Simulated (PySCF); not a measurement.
# C₄H₆ClGa: core binding energies at several levels of theory, part 3 of 4

PySCF 2.14.0. Atoms count from 0. Earlier steps stand in the parts before.

### 8 Core-electron binding energies: SCAN, X2C

Job settings and geometry (Å):

```
{"job": {"kind": "xps", "basis": "pcX-1"}, "charge": 0, "multiplicity": 1}
Cl     1.846429    -1.394222     1.565827
C      0.761429    -0.672381     0.414899
C     -0.590632    -0.785571     0.582922
C     -1.494574    -0.057083    -0.354279
Ga    -0.183028     1.450473    -0.190648
C      1.319239     0.185114    -0.661731
H     -0.980861    -1.320164     1.454038
H     -2.519001     0.046353     0.021281
H     -1.502509    -0.452923    -1.380777
H     -0.166376     2.726383     0.707911
H      2.362855     0.468830    -0.488876
H      1.188093    -0.227165    -1.673090
```

With the program's defaults for keys left out, this is: delta-SCF UKS SCAN, pcX-1 on the ionised atom, pcseg-1 elsewhere, spin-free X2C.

The program printed:

```text
ground state, core basis on atom 0 (Cl), 153 functions
  cycle   1  E = -2557.23209005  |g| = 5.26e-01
  cycle   2  E = -2557.08813250  |g| = 8.32e-01
  cycle   3  E = -2557.30066753  |g| = 1.47e-01
  cycle   4  E = -2557.30703834  |g| = 6.01e-02
  cycle   5  E = -2557.30795085  |g| = 1.92e-02
  cycle   6  E = -2557.30803708  |g| = 1.10e-02
  cycle   7  E = -2557.30806595  |g| = 2.31e-03
  cycle   8  E = -2557.30806509  |g| = 7.49e-04
  cycle   9  E = -2557.30806615  |g| = 2.24e-04
  E(ground) = -2557.56310645 Eh
hole in Cl 1s of atom 0
  cycle   1  E = -2452.10387913  |g| = 5.47e+00
  cycle   2  E = -2451.62299430  |g| = 2.39e+00
  cycle   3  E = -2445.16020708  |g| = 2.89e+00
  cycle   4  E = -2453.27797352  |g| = 3.82e-01
  cycle   5  E = -2453.27046871  |g| = 4.06e-01
  cycle   6  E = -2453.35115606  |g| = 6.12e-02
  cycle   7  E = -2453.35305814  |g| = 3.24e-02
  cycle   8  E = -2453.35352827  |g| = 1.41e-02
  cycle   9  E = -2453.35361969  |g| = 6.60e-03
  cycle  10  E = -2453.35364639  |g| = 1.77e-03
  cycle  11  E = -2453.35364575  |g| = 5.63e-04
  cycle  12  E = -2453.35364837  |g| = 1.14e-04
  E(ion) = -2453.61709416 Eh   <S^2> = 0.7526   hole on atom = 1.000   binding energy = 2828.515 eV
hole in Cl 2p of atom 0
  cycle   1  E = -2549.23786737  |g| = 1.70e+00
  cycle   2  E = -2548.38777742  |g| = 1.61e+00
  cycle   3  E = -2549.15068247  |g| = 8.93e-01
  cycle   4  E = -2549.68180317  |g| = 2.10e-01
  cycle   5  E = -2549.69528225  |g| = 1.44e-01
  cycle   6  E = -2549.70510184  |g| = 5.13e-02
  cycle   7  E = -2549.70659250  |g| = 1.62e-02
  cycle   8  E = -2549.70672800  |g| = 5.42e-03
  cycle   9  E = -2549.70674466  |g| = 1.24e-03
  cycle  10  E = -2549.70674609  |g| = 4.50e-04
  E(ion) = -2549.97025221 Eh   <S^2> = 0.7516   hole on atom = 1.001   binding energy = 206.612 eV
  2p3/2 = 206.000 eV   2p1/2 = 207.643 eV
ground state, core basis on atom 1 (C), 141 functions
  cycle   1  E = -2557.13064706  |g| = 2.71e-02
  cycle   2  E = -2557.13034947  |g| = 4.04e-02
  cycle   3  E = -2557.13073756  |g| = 1.11e-02
  cycle   4  E = -2557.13076498  |g| = 5.59e-03
  cycle   5  E = -2557.13077036  |g| = 7.74e-04
  cycle   6  E = -2557.13077251  |g| = 3.08e-04
  E(ground) = -2557.39926078 Eh
hole in C 1s of atom 1
  cycle   1  E = -2545.81327424  |g| = 1.52e+00
  cycle   2  E = -2543.90341425  |g| = 2.44e+00
  cycle   3  E = -2546.26726966  |g| = 5.19e-01
  cycle   4  E = -2546.32911052  |g| = 3.69e-01
  cycle   5  E = -2546.40675826  |g| = 1.13e-01
  cycle   6  E = -2546.41315629  |g| = 2.04e-02
  cycle   7  E = -2546.41334910  |g| = 1.61e-02
  cycle   8  E = -2546.41353584  |g| = 7.07e-03
  cycle   9  E = -2546.41360377  |g| = 4.11e-03
  cycle  10  E = -2546.41364528  |g| = 3.34e-03
  cycle  11  E = -2546.41365859  |g| = 1.18e-03
  cycle  12  E = -2546.41365883  |g| = 3.65e-04
  E(ion) = -2546.67849949 Eh   <S^2> = 0.8150   hole on atom = 1.000   binding energy = 291.727 eV
ground state, core basis on atom 2 (C), 141 functions
  cycle   1  E = -2557.13014735  |g| = 4.86e-02
  cycle   2  E = -2557.12809761  |g| = 9.94e-02
  cycle   3  E = -2557.13064566  |g| = 1.15e-02
  cycle   4  E = -2557.13067951  |g| = 5.50e-03
  cycle   5  E = -2557.13068755  |g| = 8.07e-04
  cycle   6  E = -2557.13068883  |g| = 1.32e-04
  E(ground) = -2557.39925427 Eh
hole in C 1s of atom 2
  cycle   1  E = -2545.86283366  |g| = 1.52e+00
  cycle   2  E = -2544.62657040  |g| = 2.11e+00
  cycle   3  E = -2546.33141466  |g| = 4.86e-01
  cycle   4  E = -2546.39658116  |g| = 3.33e-01
  cycle   5  E = -2546.45453708  |g| = 1.03e-01
  cycle   6  E = -2546.45861159  |g| = 3.77e-02
  cycle   7  E = -2546.45949028  |g| = 1.05e-02
  cycle   8  E = -2546.45959802  |g| = 5.21e-03
  cycle   9  E = -2546.45964739  |g| = 3.32e-03
  cycle  10  E = -2546.45967374  |g| = 1.64e-03
  cycle  11  E = -2546.45967979  |g| = 7.32e-04
  cycle  12  E = -2546.45967832  |g| = 3.02e-04
  E(ion) = -2546.72708932 Eh   <S^2> = 0.7968   hole on atom = 1.000   binding energy = 290.404 eV
ground state, core basis on atom 3 (C), 141 functions
  cycle   1  E = -2557.12933478  |g| = 4.35e-02
  cycle   2  E = -2557.12864901  |g| = 6.57e-02
  cycle   3  E = -2557.12975051  |g| = 8.14e-03
  cycle   4  E = -2557.12974964  |g| = 7.51e-03
  cycle   5  E = -2557.12976707  |g| = 1.06e-03
  cycle   6  E = -2557.12976774  |g| = 4.10e-04
  E(ground) = -2557.39809836 Eh
hole in C 1s of atom 3
  cycle   1  E = -2545.88140499  |g| = 1.51e+00
  cycle   2  E = -2544.91582516  |g| = 1.95e+00
  cycle   3  E = -2546.35283052  |g| = 4.60e-01
  cycle   4  E = -2546.38224845  |g| = 3.84e-01
  cycle   5  E = -2546.46645718  |g| = 7.37e-02
  cycle   6  E = -2546.46879872  |g| = 2.61e-02
  cycle   7  E = -2546.46920095  |g| = 7.46e-03
  cycle   8  E = -2546.46922747  |g| = 4.56e-03
  cycle   9  E = -2546.46924343  |g| = 1.41e-03
  cycle  10  E = -2546.46924335  |g| = 7.60e-04
  cycle  11  E = -2546.46924600  |g| = 4.84e-04
  E(ion) = -2546.73582427 Eh   <S^2> = 0.7697   hole on atom = 1.000   binding energy = 290.135 eV
ground state, core basis on atom 5 (C), 141 functions
  cycle   1  E = -2557.12943019  |g| = 4.47e-02
  cycle   2  E = -2557.12831131  |g| = 7.50e-02
  cycle   3  E = -2557.12983940  |g| = 1.49e-02
  cycle   4  E = -2557.12989849  |g| = 5.74e-03
  cycle   5  E = -2557.12990861  |g| = 8.59e-04
  cycle   6  E = -2557.12990645  |g| = 3.46e-04
  E(ground) = -2557.39808329 Eh
hole in C 1s of atom 5
  cycle   1  E = -2545.87942879  |g| = 1.51e+00
  cycle   2  E = -2544.89227548  |g| = 1.98e+00
  cycle   3  E = -2546.33758933  |g| = 4.97e-01
  cycle   4  E = -2546.36330568  |g| = 4.34e-01
  cycle   5  E = -2546.46387824  |g| = 7.10e-02
  cycle   6  E = -2546.46618253  |g| = 2.41e-02
  cycle   7  E = -2546.46657482  |g| = 5.72e-03
  cycle   8  E = -2546.46659330  |g| = 3.60e-03
  cycle   9  E = -2546.46660113  |g| = 1.63e-03
  cycle  10  E = -2546.46660253  |g| = 8.57e-04
  cycle  11  E = -2546.46660657  |g| = 5.84e-04
  cycle  12  E = -2546.46660615  |g| = 3.93e-04
  E(ion) = -2546.73324100 Eh   <S^2> = 0.7694   hole on atom = 1.000   binding energy = 290.205 eV
```

Run time: 44 s. Hardware: 1 thread of Arm Neoverse V1, shared host; peak memory 0.45 GiB.

Binding energies by hole, beside the orbital energy of the ground state; the difference holds orbital relaxation and, for a density functional, its self-interaction error:

```csv
hole,stands for,environment,ΔSCF (eV; 2p as the shell's mean),−ε (eV),⟨S²⟩
Cl1s on Cl0,Cl0,chlorine bonded to C,2828.52,2763.8,0.753
Cl2p on Cl0,Cl0,chlorine bonded to C,206.55,193.5,0.752
C1s on C1,C1,fully substituted alkene carbon bonded to Cl,291.73,275.6,0.815
C1s on C2,C2,alkene CH,290.40,274.2,0.797
C1s on C3,C3,allylic sp3 CH2 bonded to Ga,290.14,273.7,0.770
C1s on C5,C5,allylic sp3 CH2 bonded to Ga,290.21,273.8,0.769
```

With the spin-orbit splitting: Cl0 2p3/2 206.00, 2p1/2 207.64 eV. The table gives each 2p level as the mean over the whole 2p shell (two parts 2p3/2, one part 2p1/2), which differs a little from the single hole in the log.

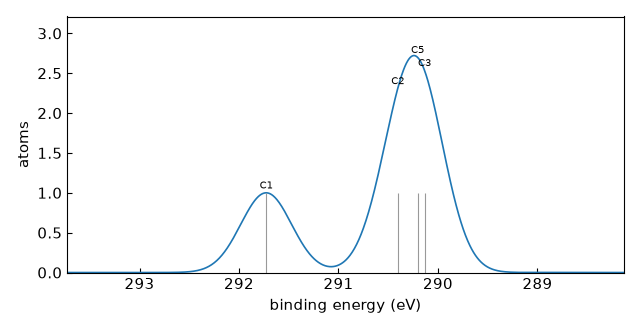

The C1s photoelectron lines, weighted by the number of atoms. Lines are broadened to a width of 0.60 eV (Gaussian).

### 9 X-ray photoelectron lines: SCAN, X2C

The job, as its differences from that of step 8:

```diff
@@ -1,2 +1,2 @@
-{"job": {"kind": "xps", "basis": "pcX-1"}, "charge": 0, "multiplicity": 1}
+{"job": {"kind": "xps", "basis": "def2-TZVP"}, "charge": 0, "multiplicity": 1}
 Cl     1.846429    -1.394222     1.565827
```

Method: delta-SCF UKS SCAN, def2-TZVP on the ionised atom, pcseg-1 elsewhere, spin-free X2C.

The program printed:

```text
ground state, core basis on atom 0 (Cl), 150 functions
  cycle   1  E = -2557.08207555  |g| = 5.19e-01
  cycle   2  E = -2556.93899161  |g| = 8.28e-01
  cycle   3  E = -2557.15066688  |g| = 1.46e-01
  cycle   4  E = -2557.15716395  |g| = 5.55e-02
  cycle   5  E = -2557.15794465  |g| = 1.66e-02
  cycle   6  E = -2557.15800219  |g| = 1.03e-02
  cycle   7  E = -2557.15803282  |g| = 2.65e-03
  cycle   8  E = -2557.15803264  |g| = 7.44e-04
  cycle   9  E = -2557.15803711  |g| = 2.25e-04
  E(ground) = -2557.41231429 Eh
hole in Cl 1s of atom 0
  cycle   1  E = -2451.94334224  |g| = 3.72e+00
  cycle   2  E = -2450.79332169  |g| = 2.19e+00
  cycle   3  E = -2442.97489438  |g| = 2.76e+00
  cycle   4  E = -2452.99252362  |g| = 3.19e-01
  cycle   5  E = -2452.97237915  |g| = 3.86e-01
  cycle   6  E = -2453.04652689  |g| = 5.39e-02
  cycle   7  E = -2453.04776734  |g| = 2.91e-02
  cycle   8  E = -2453.04817709  |g| = 1.04e-02
  cycle   9  E = -2453.04822873  |g| = 5.46e-03
  cycle  10  E = -2453.04824241  |g| = 1.84e-03
  cycle  11  E = -2453.04824500  |g| = 4.83e-04
  E(ion) = -2453.31410393 Eh   <S^2> = 0.7523   hole on atom = 1.000   binding energy = 2832.657 eV
hole in Cl 2p of atom 0
  cycle   1  E = -2549.07814394  |g| = 1.62e+00
  cycle   2  E = -2547.54805128  |g| = 1.75e+00
  cycle   3  E = -2548.84212573  |g| = 9.90e-01
  cycle   4  E = -2549.49571638  |g| = 2.74e-01
  cycle   5  E = -2549.52102191  |g| = 1.87e-01
  cycle   6  E = -2549.53807216  |g| = 6.02e-02
  cycle   7  E = -2549.54011593  |g| = 1.87e-02
  cycle   8  E = -2549.54028254  |g| = 6.89e-03
  cycle   9  E = -2549.54030959  |g| = 2.04e-03
  cycle  10  E = -2549.54031014  |g| = 7.60e-04
  cycle  11  E = -2549.54031444  |g| = 2.83e-04
  E(ion) = -2549.80355873 Eh   <S^2> = 0.7514   hole on atom = 1.001   binding energy = 207.045 eV
  2p3/2 = 206.447 eV   2p1/2 = 208.069 eV
ground state, core basis on atom 1 (C), 148 functions
  cycle   1  E = -2557.15288179  |g| = 2.68e-02
  cycle   2  E = -2557.15263575  |g| = 3.92e-02
  cycle   3  E = -2557.15306485  |g| = 7.44e-03
  cycle   4  E = -2557.15308334  |g| = 2.77e-03
  cycle   5  E = -2557.15308667  |g| = 1.07e-03
  cycle   6  E = -2557.15308464  |g| = 4.88e-04
  E(ground) = -2557.42194617 Eh
hole in C 1s of atom 1
  cycle   1  E = -2545.83426562  |g| = 1.49e+00
  cycle   2  E = -2543.88194833  |g| = 2.34e+00
  cycle   3  E = -2546.23471469  |g| = 5.79e-01
  cycle   4  E = -2546.34840377  |g| = 3.40e-01
  cycle   5  E = -2546.41229444  |g| = 1.24e-01
  cycle   6  E = -2546.42008683  |g| = 1.78e-02
  cycle   7  E = -2546.42031274  |g| = 1.28e-02
  cycle   8  E = -2546.42045305  |g| = 8.02e-03
  cycle   9  E = -2546.42053163  |g| = 4.49e-03
  cycle  10  E = -2546.42057771  |g| = 4.15e-03
  cycle  11  E = -2546.42059393  |g| = 1.32e-03
  cycle  12  E = -2546.42059508  |g| = 4.37e-04
  E(ion) = -2546.68556235 Eh   <S^2> = 0.8171   hole on atom = 1.000   binding energy = 292.152 eV
ground state, core basis on atom 2 (C), 148 functions
  cycle   1  E = -2557.15098885  |g| = 2.50e-02
  cycle   2  E = -2557.15056981  |g| = 4.72e-02
  cycle   3  E = -2557.15113602  |g| = 7.96e-03
  cycle   4  E = -2557.15115431  |g| = 3.13e-03
  cycle   5  E = -2557.15115838  |g| = 6.85e-04
  cycle   6  E = -2557.15115615  |g| = 2.08e-04
  E(ground) = -2557.42026591 Eh
hole in C 1s of atom 2
  cycle   1  E = -2545.88236376  |g| = 1.48e+00
  cycle   2  E = -2544.64625149  |g| = 1.99e+00
  cycle   3  E = -2546.29919229  |g| = 5.44e-01
  cycle   4  E = -2546.41111166  |g| = 3.06e-01
  cycle   5  E = -2546.45935551  |g| = 1.10e-01
  cycle   6  E = -2546.46429062  |g| = 3.64e-02
  cycle   7  E = -2546.46510649  |g| = 1.13e-02
  cycle   8  E = -2546.46523226  |g| = 5.62e-03
  cycle   9  E = -2546.46529372  |g| = 3.52e-03
  cycle  10  E = -2546.46532271  |g| = 1.93e-03
  cycle  11  E = -2546.46533164  |g| = 8.36e-04
  cycle  12  E = -2546.46533093  |g| = 3.42e-04
  E(ion) = -2546.73281027 Eh   <S^2> = 0.7967   hole on atom = 1.000   binding energy = 290.820 eV
ground state, core basis on atom 3 (C), 148 functions
  cycle   1  E = -2557.15003397  |g| = 2.33e-02
  cycle   2  E = -2557.14975545  |g| = 3.90e-02
  cycle   3  E = -2557.15015860  |g| = 7.35e-03
  cycle   4  E = -2557.15016633  |g| = 3.82e-03
  cycle   5  E = -2557.15017069  |g| = 6.50e-04
  cycle   6  E = -2557.15017044  |g| = 2.64e-04
  E(ground) = -2557.41903648 Eh
hole in C 1s of atom 3
  cycle   1  E = -2545.90020810  |g| = 1.48e+00
  cycle   2  E = -2544.95863700  |g| = 1.82e+00
  cycle   3  E = -2546.32237604  |g| = 5.15e-01
  cycle   4  E = -2546.38906453  |g| = 3.81e-01
  cycle   5  E = -2546.47081475  |g| = 7.72e-02
  cycle   6  E = -2546.47347557  |g| = 2.77e-02
  cycle   7  E = -2546.47392623  |g| = 7.49e-03
  cycle   8  E = -2546.47395193  |g| = 4.63e-03
  cycle   9  E = -2546.47396574  |g| = 1.48e-03
  cycle  10  E = -2546.47396997  |g| = 7.46e-04
  cycle  11  E = -2546.47397210  |g| = 4.74e-04
  E(ion) = -2546.74074323 Eh   <S^2> = 0.7685   hole on atom = 1.000   binding energy = 290.571 eV
ground state, core basis on atom 5 (C), 148 functions
  cycle   1  E = -2557.15036339  |g| = 2.05e-02
  cycle   2  E = -2557.15031673  |g| = 2.41e-02
  cycle   3  E = -2557.15047027  |g| = 4.36e-03
  cycle   4  E = -2557.15047378  |g| = 1.76e-03
  cycle   5  E = -2557.15047397  |g| = 9.57e-04
  cycle   6  E = -2557.15047401  |g| = 2.34e-04
  E(ground) = -2557.41903513 Eh
hole in C 1s of atom 5
  cycle   1  E = -2545.89848889  |g| = 1.48e+00
  cycle   2  E = -2544.93047652  |g| = 1.85e+00
  cycle   3  E = -2546.30642601  |g| = 5.52e-01
  cycle   4  E = -2546.37124293  |g| = 4.28e-01
  cycle   5  E = -2546.46869877  |g| = 7.26e-02
  cycle   6  E = -2546.47118592  |g| = 2.55e-02
  cycle   7  E = -2546.47161731  |g| = 5.51e-03
  cycle   8  E = -2546.47163766  |g| = 3.23e-03
  cycle   9  E = -2546.47164407  |g| = 1.68e-03
  cycle  10  E = -2546.47164487  |g| = 8.61e-04
  cycle  11  E = -2546.47164543  |g| = 5.67e-04
  cycle  12  E = -2546.47164751  |g| = 3.43e-04
  E(ion) = -2546.73823763 Eh   <S^2> = 0.7682   hole on atom = 1.000   binding energy = 290.639 eV
```

Wall time 49 s (1 thread of Arm Neoverse V1, shared host); peak memory 0.47 GiB.

Binding energies by hole, beside the orbital energy of the ground state; the difference holds orbital relaxation and, for a density functional, its self-interaction error:

```csv
hole,stands for,environment,ΔSCF (eV; 2p as the shell's mean),−ε (eV),⟨S²⟩
Cl1s on Cl0,Cl0,chlorine bonded to C,2832.66,2764.5,0.752
Cl2p on Cl0,Cl0,chlorine bonded to C,206.99,193.8,0.751
C1s on C1,C1,fully substituted alkene carbon bonded to Cl,292.15,275.6,0.817
C1s on C2,C2,alkene CH,290.82,274.3,0.797
C1s on C3,C3,allylic sp3 CH2 bonded to Ga,290.57,273.7,0.768
C1s on C5,C5,allylic sp3 CH2 bonded to Ga,290.64,273.8,0.768
```

With the spin-orbit splitting: Cl0 2p3/2 206.45, 2p1/2 208.07 eV. The table gives each 2p level as the mean over the whole 2p shell (two parts 2p3/2, one part 2p1/2), which differs a little from the single hole in the log.

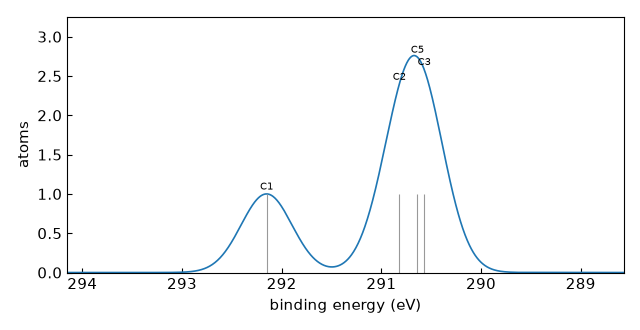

The C1s photoelectron lines, weighted by the number of atoms. Lines are broadened to a width of 0.60 eV (Gaussian).

(Part 3 of 4 ends here.)
